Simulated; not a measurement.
Single-point calculation of Sr₃Zn₂H

System: Sr₃Zn₂H (P4/mmm, 6 atoms in the cell).
Method: DFT, PBE, plane waves, PAW, no spin polarisation.

The structure was made by a generator, so it may or may not be a known phase. Figures and captions count atoms from 1; the log counts them from 0 in places.

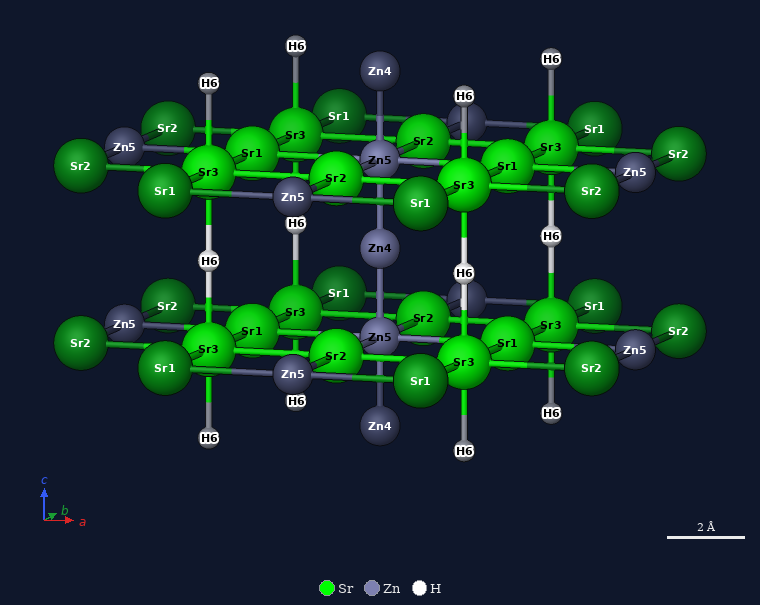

Figure 1. The structure (ball-and-stick view of the cell of the calculation, seen slightly off an axis; neighbours outside the cell are drawn fainter; atoms are numbered from 1 in the order of the input).

**Input file**
```yaml
crystal:
  lattice:
    - [7.0402382216, 0.0, 0.0]
    - [0.0, 7.0402382216, 0.0]
    - [0.0, 0.0, 4.6772106672]
  atoms:
    - { symbol: Sr, position: [0.0, 0.5, 0.0] }
    - { symbol: Sr, position: [0.5, 0.0, 0.0] }
    - { symbol: Sr, position: [0.0, 0.0, 0.0] }
    - { symbol: Zn, position: [0.5, 0.5, 0.5] }
    - { symbol: Zn, position: [0.5, 0.5, 0.0] }
    - { symbol: H, position: [0.0, 0.0, 0.5] }
basis:
  ecutwfc: 420
kpoints:
  mp_grid: { grid: [6, 6, 8] }
hamiltonian:
  xc: pbe
scf:
  occupations: { method: gaussian, width: 0.1 }
  n_extra_bands: 32
output:
  forces: true
  eigenvalues: true
  stress: true
```

Run as:
```bash
dft run input.yaml --threads 1 --pin off --max-ram 2560MiB --backend cpu --events-out ev --progress --plain --runs-dir out
```

**What the program printed**
```
scf.n_extra_bands = 32 over 28 filled bands (N_el = 55.0): the run solves 60 bands
Engine: dft, aarch64-unknown-linux-gnu
Pseudopotentials: kind: paw
Pseudopotential: Sr, paw, valence charge 10, recommended cutoff 420 eV (normal), Sr.paw
Pseudopotential: Zn, paw, valence charge 12, recommended cutoff 420 eV (normal), Zn.paw
Pseudopotential: H, paw, valence charge 1, recommended cutoff 420 eV (normal), H.paw
Functional definition: PBE
  parameter kappa = 0.804
  parameter beta = 0.06672455060314922
  exchange = pbe_x(kappa = kappa, mu = beta*pi^2/3)
  correlation = pbe_c(beta = beta)
Crystal: 6 atoms, lattice volume = 231.826 Å³
Basis set: ecut = 420 eV, 4539 PW (Γ), exchange–correlation on 96×96×64 points (8 copies of the dense FFT grid, shifted against one another)
Bands: 60, of which v1, the nominal top of the filled ones, is band 28 counted from 1 (27 counted from 0)
Symmetry: 16 space group operations
Space group: P4/mmm (ITA 123), of the structure as read, at distance tolerance 6.1e-5 Å
k-points: 50 of 288
Non-local potential: Sr, projectors of the file, l = 0: 3, l = 1: 2, l = 2: 2
Non-local potential: Zn, projectors of the file, l = 0: 2, l = 1: 2, l = 2: 3, l = 3: 1
Non-local potential: H, projectors of the file, l = 0: 2, l = 1: 1
PAW form: soft (Blöchl's): semilocal exchange-correlation on the pseudo side does not see the compensation charge
PAW one-centre angular grid: Sr, 110 points (default); XC on 64 Gauss nodes
PAW one-centre angular grid: Zn, 590 points (default); XC on 64 Gauss nodes
PAW one-centre angular grid: H, 110 points (default); XC on 64 Gauss nodes
Initial density: superposition of atomic densities (neutral atoms: chi_scale 0, normalization atom), corrected by the library's trained network
Initial wavefunctions: pseudopotential atomic-orbital guess
Functional: x = pbe(κ = 0.804, μ = 0.2195149727645171), c = pbe(β = 0.06672455060314922)
SCF iter   1: F=—  HF=-17284.482904 eV  |F-HF|=—  |Δ(HF+E_count)|=         —  Δρ=3.73e-3  dr2=1.72e-1  ethr=1.77e-3  ⟨swp⟩=8.1  Hψ=16961  notcnv=0  defer=585
preconditioner: auto → Kerker (q_TF=auto, 2.147 Å⁻¹)  [metal: Δε(μ)=0.023 eV  Ē_g=10.479 eV  σ=0.100 eV  W_gap=0.13  n_scr=38 (ndim 8)  ℏωp=13.6 eV  f_vac=0.000  D(μ)=4.65/eV (n_scr^D=30)]
SCF iter   2: F=—  HF=-17284.465915 eV  |F-HF|=—  |Δ(HF+E_count)|=   1.70e-2  Δρ=2.05e-3  dr2=6.10e-2  ethr=3.13e-4  ⟨swp⟩=1.0  Hψ=3450  notcnv=0  defer=647
SCF iter   3: F=—  HF=-17284.460765 eV  |F-HF|=—  |Δ(HF+E_count)|=   5.15e-3  Δρ=2.63e-3  dr2=1.88e-2  ethr=1.11e-4  ⟨swp⟩=2.0  Hψ=2588  notcnv=0  defer=647
SCF iter   4: F=—  HF=-17284.453836 eV  |F-HF|=—  |Δ(HF+E_count)|=   6.93e-3  Δρ=6.53e-4  dr2=2.64e-3  ethr=3.42e-5  ⟨swp⟩=2.0  Hψ=2501  notcnv=0  defer=647
SCF iter   5: F=—  HF=-17284.453624 eV  |F-HF|=—  |Δ(HF+E_count)|=   2.12e-4  Δρ=3.50e-4  dr2=7.18e-4  ethr=4.80e-6  ⟨swp⟩=1.0  Hψ=3450  notcnv=0  defer=701
SCF iter   6: F=—  HF=-17284.453549 eV  |F-HF|=—  |Δ(HF+E_count)|=   7.43e-5  Δρ=1.90e-4  dr2=1.92e-4  ethr=1.31e-6  ⟨swp⟩=2.0  Hψ=2440  notcnv=0  defer=701
SCF iter   7: F=—  HF=-17284.453544 eV  |F-HF|=—  |Δ(HF+E_count)|=   5.12e-6  Δρ=1.59e-4  dr2=7.57e-5  ethr=3.49e-7  ⟨swp⟩=2.0  Hψ=2476  notcnv=0  defer=701
SCF iter   8: F=—  HF=-17284.453658 eV  |F-HF|=—  |Δ(HF+E_count)|=   1.14e-4  Δρ=2.50e-5  dr2=2.34e-6  ethr=1.38e-7  ⟨swp⟩=2.0  Hψ=2591  notcnv=0  defer=701
SCF iter   9: F=—  HF=-17284.453659 eV  |F-HF|=—  |Δ(HF+E_count)|=   4.63e-7  Δρ=7.23e-6  dr2=2.14e-7  ethr=4.25e-9  ⟨swp⟩=2.2  Hψ=2361  notcnv=0  defer=701
SCF iter  10: F=-17284.453659 eV  HF=-17284.453659 eV  |F-HF|=9.04e-9  |Δ(HF+E_count)|=   6.46e-8  Δρ=3.94e-6  dr2=4.95e-8  ethr=1.82e-10  ⟨swp⟩=15.9  Hψ=20610  notcnv=0
SCF 1 converged in 10 iterations: F = -17284.453659 eV  dr2 = 4.95e-8
  greatest PAW one-centre occupation: 0.988 electrons in one spin orbital (limit 2), on the Sr atom at site 1 (counted from 0), in its partial waves of l = 0
```

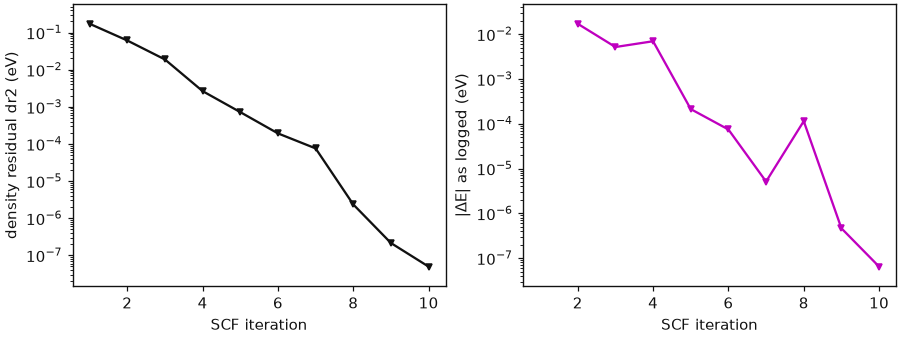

Figure 2. Convergence of the self-consistent field: density residual dr2 and size of the energy change against the SCF iteration. The residual falls at every step.

```
SCF converged after 10 iterations
Free energy (F): -17284.453659 eV
Harris-Foulkes:  -17284.453659 eV  (|F-HF|=9.04e-9)
Internal energy: -17284.426916 eV  (E = F + TS)
E sigma→0 (E₀):  -17284.440288 eV
Entropy (-TS):   -0.026743 eV (-4.457 meV/atom)
Fermi energy:    4.568500 eV
--- Per-component energies (eV) ---
  E_band       = -475.276284
  E_kinetic    = 999.295790
  E_local      = -7372.305650  (includes V_loc(G=0)·N_el)
  E_nonlocal   = 1828.702927
  E_hartree    = 2782.361920
  E_xc         = -796.848728
  E_vxc        = -592.624082  (∫ρ·V_xc dr)
  E_paw        = -11732.356602  (= ΣΔE_a)
  E_vpaw       = -903.071058  (= ΣTr[D̂ρ^β])
  E_aug_tail   = -0.001851  (compensation charges beyond the density's cutoff)
  E_ewald      = -2993.274723
  E_smearing   = -0.026743  (= −TS)
  E_closure    = -0.000000  (closes the sum)
  Σ components = -17284.453659   (vs F -17284.453659, Δ=0.00e0)
--- Forces (eV/Å), atoms counted from 1 ---
  atom   1  Sr    -0.00000000    -0.00000000     0.00000000
  atom   2  Sr     0.00000000    -0.00000000     0.00000000
  atom   3  Sr     0.00000000    -0.00000000     0.00000000
  atom   4  Zn     0.00000000     0.00000000     0.00000000
  atom   5  Zn     0.00000000    -0.00000000     0.00000000
  atom   6  H      0.00000000     0.00000000     0.00000000
  max |Σ_I F_I| component: 5.01e-29 eV/Å
--- Stress (GPa, compression-positive) ---
       -0.004715       0.000000       0.000000
        0.000000      -0.004715       0.000000
        0.000000       0.000000       0.033966
  P = ⅓ Tr σ = 0.0082 GPa (0.082 kbar)
--- Band table (eV; the first three rows and the last of 50) ---
  k-point 0: bands = ["-32.5371", "-32.5344", "-31.7770", "-14.7201", "-14.7201", "-14.5242", "-14.5192", "-14.3931", "-14.3931", "-13.8290", "-13.8290", "-13.5694", "-3.6706", "-2.9457", "-2.9457", "-2.5523", "-2.5221", "-2.2984", "-2.2866", "-1.9587", "-1.9587", "-1.8478", "-0.9968", "0.8286", "3.4495", "3.8726", "3.8726", "4.0996", "4.4214", "5.1175", "5.2083", "5.5120", "6.3089", "6.3089", "6.7400", "6.9909", "6.9909", "7.6563", "7.6931", "7.6931", "8.0707", "9.3120", "9.4886", "9.6314", "9.6314", "9.8507", "10.1103", "10.1103", "11.8561", "11.9746", "12.1656", "12.1656", "12.3575", "12.6596", "13.2713", "13.2713", "13.3271", "14.3548", "14.5803", "14.5803"]
  k-point 1: bands = ["-32.5370", "-32.5342", "-31.7767", "-14.7195", "-14.7195", "-14.5296", "-14.5243", "-14.3926", "-14.3926", "-13.8286", "-13.8286", "-13.5811", "-3.5892", "-2.9143", "-2.9143", "-2.5465", "-2.5163", "-2.3039", "-2.2922", "-2.0036", "-2.0036", "-1.9007", "-0.9152", "0.9805", "3.4661", "3.9423", "3.9423", "4.0160", "4.2208", "4.4629", "5.5762", "5.5918", "6.0022", "6.0022", "7.0769", "7.0769", "7.4795", "7.6751", "7.7280", "7.7280", "8.0822", "9.4567", "9.4981", "9.5418", "9.5418", "9.6995", "10.1734", "10.1734", "11.2587", "11.5218", "12.2117", "12.2701", "12.3743", "12.3743", "13.1150", "13.1151", "13.7902", "13.9317", "14.8482", "14.8482"]
  k-point 2: bands = ["-32.5366", "-32.5338", "-31.7760", "-14.7180", "-14.7180", "-14.5425", "-14.5368", "-14.3915", "-14.3915", "-13.8277", "-13.8277", "-13.6091", "-3.3604", "-2.8235", "-2.8235", "-2.5311", "-2.5008", "-2.3184", "-2.3073", "-2.1263", "-2.1263", "-2.0589", "-0.6650", "1.3953", "2.6125", "3.6275", "4.1208", "4.1208", "4.5150", "4.5696", "5.6163", "5.6163", "5.8086", "5.9224", "6.6972", "6.6972", "7.7155", "8.1102", "8.1371", "8.1371", "8.1667", "8.8211", "9.3386", "9.3386", "9.5209", "10.1243", "10.1243", "10.3443", "10.3954", "10.9442", "11.0525", "12.1827", "12.8839", "12.8839", "13.1415", "13.1415", "13.4826", "14.1141", "14.2740", "14.8211"]
  k-point 49: bands = ["-32.5338", "-32.5338", "-31.7771", "-14.6138", "-14.5964", "-14.5561", "-14.5561", "-14.4022", "-14.3790", "-13.9567", "-13.9567", "-13.6518", "-2.7117", "-2.5994", "-2.5536", "-2.5536", "-2.4896", "-2.4706", "-2.4422", "-2.4422", "-2.3440", "-2.3346", "0.6122", "0.7708", "2.1615", "3.9253", "3.9253", "4.5091", "4.5091", "4.7374", "6.0378", "6.2560", "6.2560", "6.4602", "6.6598", "6.8246", "6.9501", "6.9875", "7.3758", "7.3758", "7.6674", "7.6674", "8.5058", "8.5058", "8.7087", "9.8264", "9.8264", "11.5489", "11.6543", "11.7713", "11.8793", "12.0439", "12.2468", "12.2468", "13.2636", "13.2636", "14.5665", "14.7327", "15.0247", "15.1364"]
```

**Summary**

| quantity | value |
| --- | --- |
| outcome | converged |
| space group (tolerance 0.01 Å) | P4/mmm (123) |
| electrons treated | 55 |
| free energy | −17284.4537 eV |
| Fermi energy | 4.569 eV |
| gap on the k-point mesh | none (metallic) |
| pressure | 0.01 GPa |
| largest force (length of the vector) | under 0.001 eV/Å |
| hardware | 1 thread of Arm Neoverse V2, 24 GiB of memory available, shared host |
| wall time | 30 s |
| peak memory | 0.74 GiB |

Settings chosen away from the usual ones: scf.n_extra_bands set to 32.
